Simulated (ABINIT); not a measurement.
# Phonons q calculation of MgB (part 1 of 2)

MgB (2 atoms in the cell), computed with Kohn-Sham DFT of a periodic cell, PBE with D3(BJ), PseudoDojo NC SR PBE v0.4.1 standard, no spin polarisation (ABINIT 10.8.3).

The structure was built on a prototype by a generator; it need not be a known phase. Some settings of this run were made unusual or wrong on purpose. The geometry was changed: volume scaled by 0.92.

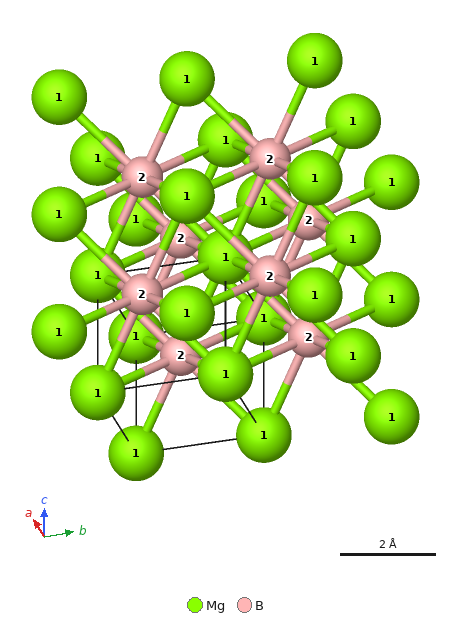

Fig. 1: The input geometry (ball-and-stick view of the cell of the calculation, repeated 2 × 2 × 2, seen at an oblique angle; atoms are numbered from 1 in the order of the input). An atom can appear more than once, as a periodic image.

Input file
```
# Datasets
ndtset 3

# Pseudopotentials
pp_dirpath "./"
pseudos "Mg.upf, B.upf"

# Structure
acell 2.8157905402 2.8157905402 2.8157905402 Angstrom
rprim
     1.0000000000     0.0000000000     0.0000000000
     0.0000000000     1.0000000000     0.0000000000
     0.0000000000     0.0000000000     1.0000000000
ntypat 2
znucl 12 5
natom 2
typat 1 2
chkprim 0
chksymtnons 0
tolsym 1.0e-6
xred
            0.0            0.0            0.0
            1/2            1/2            1/2

# Plane-wave basis
ecut 40.0

# k points
ngkpt 8 8 8
nshiftk 1
shiftk 0.5 0.5 0.5

# Exchange and correlation
ixc 11
vdw_xc 7

# Bands and occupations
nband 15
occopt 3
tsmear 0.00183747

# SCF cycle
nstep 75

# Output
prteig 0
prtebands 0
prtwf 0
prtden 0
prtpot 0

# Dataset 1: ground state
kptopt1 1
tolvrs1 0.0001
prtwf1 1
nbdbuf1 4
nline1 6

# Dataset 2: atomic displacements at q = 0.0 0.5 0.0
rfphon2 1
rfatpol2 1 2
rfdir2 1 1 1
getwfk2 1
kptopt2 3
nqpt2 1
qpt2 0.0 1/2 0.0
tolvrs2 1.0e-10

# Dataset 3: atomic displacements at q = 0.5 0.5 0.5
rfphon3 1
rfatpol3 1 2
rfdir3 1 1 1
getwfk3 1
kptopt3 3
nqpt3 1
qpt3 1/2 1/2 1/2
tolvrs3 1.0e-10
```

Hardware: 1 thread of Intel Xeon (Granite Rapids), 64 GiB of memory available, shared host.

Launched with:
```bash
abinit run.abi > log 2>&1
```

Log
```
.Version 10.8.3 of ABINIT
 DATASET    1 : space group Pm -3 m (#221); Bravais cP (primitive cubic)
================================================================================
 Values of the parameters that define the memory need for DATASET  1.
     intxc =       0    ionmov =       0      iscf =       7    lmnmax =       4
     lnmax =       4     mgfft =      32  mpssoang =       2    mqgrid =    3001
     natom =       2  nloc_mem =       1    nspden =       1   nspinor =       1
    nsppol =       1      nsym =      48    n1xccc =    2501    ntypat =       2
    occopt =       3   xclevel =       2
       mpw =        1833          nfft =       32768          nkpt =          20
================================================================================
================================================================================

 DATASET    2 : space group Pm -3 m (#221); Bravais cP (primitive cubic)
================================================================================
 Values of the parameters that define the memory need for DATASET  2 (RF).
     intxc =       0      iscf =       7    lmnmax =       4     lnmax =       4
     mgfft =      32  mpssoang =       2    mqgrid =    3001     natom =       2
  nloc_mem =       1    nspden =       1   nspinor =       1    nsppol =       1
      nsym =      48    n1xccc =    2501    ntypat =       2    occopt =       3
   xclevel =       2
      nfft =       32768          nkpt =         512
================================================================================
================================================================================

 DATASET    3 : space group Pm -3 m (#221); Bravais cP (primitive cubic)
================================================================================
 Values of the parameters that define the memory need for DATASET  3 (RF).
     intxc =       0      iscf =       7    lmnmax =       4     lnmax =       4
     mgfft =      32  mpssoang =       2    mqgrid =    3001     natom =       2
  nloc_mem =       1    nspden =       1   nspinor =       1    nsppol =       1
      nsym =      48    n1xccc =    2501    ntypat =       2    occopt =       3
   xclevel =       2
      nfft =       32768          nkpt =         512
================================================================================
================================================================================

--------------------------------------------------------------------------------
------------- Echo of variables that govern the present computation ------------
--------------------------------------------------------------------------------
 -outvars: echo values of preprocessed input variables --------
            acell      5.3210729489E+00  5.3210729489E+00  5.3210729489E+00 Bohr
              amu      2.43050000E+01  1.08110000E+01
          chkprim           0
      chksymtnons           0
             ecut      4.00000000E+01 Hartree
           getwfk1          0
           getwfk2          1
           getwfk3          1
              ixc          11
           jdtset        1    2    3
                       outvar_i_n : Printing only first  50 k-points.
           kptopt1          1
           kptopt2          3
           kptopt3          3
         kptrlatt        8    0    0      0    8    0      0    0    8
          kptrlen      4.25685836E+01
            natom           2
            nband1         15
            nband2         15
            nband3         15
           nbdbuf1          4
           nbdbuf2          2
           nbdbuf3          2
           ndtset           3
            ngfft          32      32      32
             nkpt1         20
             nkpt2        512
             nkpt3        512
            nline1          6
            nline2          4
            nline3          4
             nqpt1          0
             nqpt2          1
             nqpt3          1
            nstep          75
             nsym          48
           ntypat           2
                       prtocc : prtvol=0, do not print more k-points.
                       prtocc : prtvol=0, do not print more k-points.
           occopt           3
        optdriver1          0
        optdriver2          1
        optdriver3          1
           prtden           0
        prtebands           0
           prteig           0
            prtwf1          1
            prtwf2          0
            prtwf3          0
              qpt1     0.00000000E+00  0.00000000E+00  0.00000000E+00
              qpt2     0.00000000E+00  5.00000000E-01  0.00000000E+00
              qpt3     5.00000000E-01  5.00000000E-01  5.00000000E-01
           rfphon1          0
           rfphon2          1
           rfphon3          1
           shiftk      5.00000000E-01  5.00000000E-01  5.00000000E-01
          spgroup         221
           tolsym      1.00000000E-06
           tolvrs1     1.00000000E-04
           tolvrs2     1.00000000E-10
           tolvrs3     1.00000000E-10
           tsmear      1.83747000E-03 Hartree
            typat      1  2
           vdw_xc           7
                       outvars : Printing only first  50 k-points.
           xangst      0.0000000000E+00  0.0000000000E+00  0.0000000000E+00
                       1.4078952701E+00  1.4078952701E+00  1.4078952701E+00
            xcart      0.0000000000E+00  0.0000000000E+00  0.0000000000E+00
                       2.6605364744E+00  2.6605364744E+00  2.6605364744E+00
             xred      0.0000000000E+00  0.0000000000E+00  0.0000000000E+00
                       5.0000000000E-01  5.0000000000E-01  5.0000000000E-01
            znucl       12.00000    5.00000

================================================================================

 chkinp: Checking input parameters for consistency, jdtset=   1.

 chkinp: Checking input parameters for consistency, jdtset=   2.

 chkinp: Checking input parameters for consistency, jdtset=   3.

================================================================================
== DATASET  1 ==================================================================

--- !DatasetInfo
iteration_state: {dtset: 1, }
dimensions: {natom: 2, nkpt: 20, mband: 15, nsppol: 1, nspinor: 1, nspden: 1, mpw: 1833, }
cutoff_energies: {ecut:  40.0, pawecutdg:  -1.0, }
electrons: {nelect:   1.30000000E+01, charge:   0.00000000E+00, occopt:   3.00000000E+00, tsmear:   1.83747000E-03, }
meta: {optdriver: 0, ionmov: 0, optcell: 0, iscf: 7, paral_kgb: 0, }
...

 Exchange-correlation functional for the present dataset will be:
  GGA: Perdew-Burke-Ernzerhof functional - ixc=11
  J.P.Perdew, K.Burke, M.Ernzerhof, PRL 77, 3865 (1996)

 Real(R)+Recip(G) space primitive vectors, cartesian coordinates (Bohr,Bohr^-1):
 R(1)=  5.3210729  0.0000000  0.0000000  G(1)=  0.1879320  0.0000000  0.0000000
 R(2)=  0.0000000  5.3210729  0.0000000  G(2)=  0.0000000  0.1879320  0.0000000
 R(3)=  0.0000000  0.0000000  5.3210729  G(3)=  0.0000000  0.0000000  0.1879320
 Unit cell volume ucvol=  1.5065989E+02 bohr^3
 Angles (23,13,12)=  9.00000000E+01  9.00000000E+01  9.00000000E+01 degrees

 getcut: wavevector=  0.0000  0.0000  0.0000  ngfft=  32  32  32
         ecut(hartree)=     40.000   => boxcut(ratio)=   2.11230

--- Pseudopotential description ------------------------------------------------
- pspini: atom type   1  psp file is ./Mg.upf
  12.00000  10.00000  171031                  znucl, zion, pspdat
12 -101130 1 -1 1510                          pspcod,pspxc,lmax,lloc,mmax
     nproj     2     2

- pspini: atom type   2  psp file is ./B.upf
   5.00000   3.00000  171031                  znucl, zion, pspdat
12 -101130 1 -1 1534                          pspcod,pspxc,lmax,lloc,mmax
     nproj     2     2

   1.64025930E+02                                ecore*ucvol(ha*bohr**3)
--------------------------------------------------------------------------------

================================================================================

--- !BeginCycle
iteration_state: {dtset: 1, }
solver: {iscf: 7, nstep: 75, nline: 6, wfoptalg: 0, }
tolerances: {tolvrs: 1.00E-04, }
...

     iter   Etot(hartree)      deltaE(h)  residm     vres2
 ETOT  1  -62.281210558105    -6.228E+01 3.157E-02 4.489E+01
 ETOT  2  -62.299446508668    -1.824E-02 1.057E-06 5.656E-01
 ETOT  3  -62.299537336807    -9.083E-05 1.344E-05 2.943E-02
 ETOT  4  -62.299542816076    -5.479E-06 8.387E-07 9.739E-04
 ETOT  5  -62.299543155061    -3.390E-07 4.338E-08 6.576E-06

 At SCF step    5       vres2   =  6.58E-06 < tolvrs=  1.00E-04 =>converged.

 Cartesian components of stress tensor (hartree/bohr^3)
  sigma(1 1)= -1.08478407E-04  sigma(3 2)=  0.00000000E+00
  sigma(2 2)= -1.08478407E-04  sigma(3 1)=  0.00000000E+00
  sigma(3 3)= -1.08478407E-04  sigma(2 1)=  0.00000000E+00

--- !ResultsGS
iteration_state: {dtset: 1, }
comment   : Summary of ground state results
lattice_vectors:
- [  5.3210729,   0.0000000,   0.0000000, ]
- [  0.0000000,   5.3210729,   0.0000000, ]
- [  0.0000000,   0.0000000,   5.3210729, ]
lattice_lengths: [   5.32107,    5.32107,    5.32107, ]
lattice_angles: [ 90.000,  90.000,  90.000, ] # degrees, (23, 13, 12)
lattice_volume:   1.5065989E+02
convergence: {deltae: -3.390E-07, res2:  6.576E-06, residm:  4.338E-08, diffor: null, }
etotal    :  -6.22995432E+01
entropy   :   0.00000000E+00
fermie    :   2.56772703E-01
cartesian_stress_tensor: # hartree/bohr^3
- [ -1.08478407E-04,   0.00000000E+00,   0.00000000E+00, ]
- [  0.00000000E+00,  -1.08478407E-04,   0.00000000E+00, ]
- [  0.00000000E+00,   0.00000000E+00,  -1.08478407E-04, ]
pressure_GPa:   3.1915E+00
xred      :
- [  0.0000E+00,   0.0000E+00,   0.0000E+00, Mg]
- [  5.0000E-01,   5.0000E-01,   5.0000E-01,  B]
cartesian_forces: # hartree/bohr
- [ -0.00000000E+00,  -0.00000000E+00,  -0.00000000E+00, ]
- [ -0.00000000E+00,  -0.00000000E+00,  -0.00000000E+00, ]
force_length_stats: {min:   0.00000000E+00, max:   0.00000000E+00, mean:   0.00000000E+00, }
...

 Integrated electronic density in atomic spheres:
 ------------------------------------------------
 Atom  Sphere_radius  Integrated_density
    1        2.00000          8.39654352
    2        2.00000          2.14404741
================================================================================

 ----iterations are completed or convergence reached----

 Mean square residual over all n,k,spin=   14.105E-09; max=  43.376E-09
 reduced coordinates (array xred) for    2 atoms
       0.000000000000      0.000000000000      0.000000000000
       0.500000000000      0.500000000000      0.500000000000
 rms dE/dt=  0.0000E+00; max dE/dt=  0.0000E+00; dE/dt below (all hartree)
    1       0.000000000000      0.000000000000      0.000000000000
    2       0.000000000000      0.000000000000      0.000000000000

 cartesian coordinates (angstrom) at end:
    1      0.00000000000000     0.00000000000000     0.00000000000000
    2      1.40789527010000     1.40789527010000     1.40789527010000

 cartesian forces (hartree/bohr) at end:
    1     -0.00000000000000    -0.00000000000000    -0.00000000000000
    2     -0.00000000000000    -0.00000000000000    -0.00000000000000
 frms,max,avg= 0.0000000E+00 0.0000000E+00   0.000E+00  0.000E+00  0.000E+00 h/b

 cartesian forces (eV/Angstrom) at end:
    1     -0.00000000000000    -0.00000000000000    -0.00000000000000
    2     -0.00000000000000    -0.00000000000000    -0.00000000000000
 frms,max,avg= 0.0000000E+00 0.0000000E+00   0.000E+00  0.000E+00  0.000E+00 e/A
 length scales=  5.321072948900  5.321072948900  5.321072948900 bohr
              =  2.815790540200  2.815790540200  2.815790540200 angstroms
 Fermi (or HOMO) energy (hartree) =   0.25677   Average Vxc (hartree)=  -0.40233
 Eigenvalues (hartree) for nkpt=  20  k points:
 kpt#   1, nband= 15, wtk=  0.01563, kpt=  0.0625  0.0625  0.0625 (reduced coord)
  -2.50352   -1.28245   -1.28244   -1.28244   -0.14946    0.33350    0.33350    0.34683
   0.55653    0.55653    0.64489    0.92965    0.95186    0.95186    1.05058
      occupation numbers for kpt#   1
   2.00000    2.00000    2.00000    2.00000    2.00000    0.00000    0.00000    0.00000
   0.00000    0.00000    0.00000    0.00000    0.00000    0.00000    0.00000
 prteigrs : prtvol=0 or 1, do not print more k-points.

--- !EnergyTerms
iteration_state     : {dtset: 1, }
comment             : Components of total free energy in Hartree
kinetic             :  3.59193317933416E+01
hartree             :  2.01342442969577E+01
xc                  : -9.14815480974364E+00
Ewald energy        : -3.35817218535741E+01
psp_core            :  1.08871666480716E+00
local_psp           : -5.87079862683859E+01
non_local_psp       : -1.79807114137938E+01
VdWaals_dft_d       : -2.31785773829608E-02
internal            : -6.22994601677738E+01
'-kT*entropy'       : -8.29872867481226E-05
total_energy        : -6.22995431550605E+01
total_energy_eV     : -1.69525693174051E+03
band_energy         : -1.22429046405976E+01
...

 Cartesian components of stress tensor (hartree/bohr^3)
  sigma(1 1)= -1.08478407E-04  sigma(3 2)=  0.00000000E+00
  sigma(2 2)= -1.08478407E-04  sigma(3 1)=  0.00000000E+00
  sigma(3 3)= -1.08478407E-04  sigma(2 1)=  0.00000000E+00

-Cartesian components of stress tensor (GPa)         [Pressure=  3.1915E+00 GPa]
- sigma(1 1)= -3.19154493E+00  sigma(3 2)=  0.00000000E+00
- sigma(2 2)= -3.19154493E+00  sigma(3 1)=  0.00000000E+00
- sigma(3 3)= -3.19154493E+00  sigma(2 1)=  0.00000000E+00

================================================================================
== DATASET  2 ==================================================================

--- !DatasetInfo
iteration_state: {dtset: 2, }
dimensions: {natom: 2, nkpt: 512, mband: 15, nsppol: 1, nspinor: 1, nspden: 1, mpw: 1833, }
cutoff_energies: {ecut:  40.0, pawecutdg:  -1.0, }
electrons: {nelect:   1.30000000E+01, charge:   0.00000000E+00, occopt:   3.00000000E+00, tsmear:   1.83747000E-03, }
meta: {optdriver: 1, rfphon: 1, }
...

 mkfilename : getwfk/=0, take file _WFK from output of DATASET   1.

 Exchange-correlation functional for the present dataset will be:
  GGA: Perdew-Burke-Ernzerhof functional - ixc=11
  J.P.Perdew, K.Burke, M.Ernzerhof, PRL 77, 3865 (1996)
```

The ABINIT run behind this took 5.6 min of wall time on one thread of Intel Xeon 6975P-C (Granite Rapids). The machine was shared with other jobs, which can slow a run.
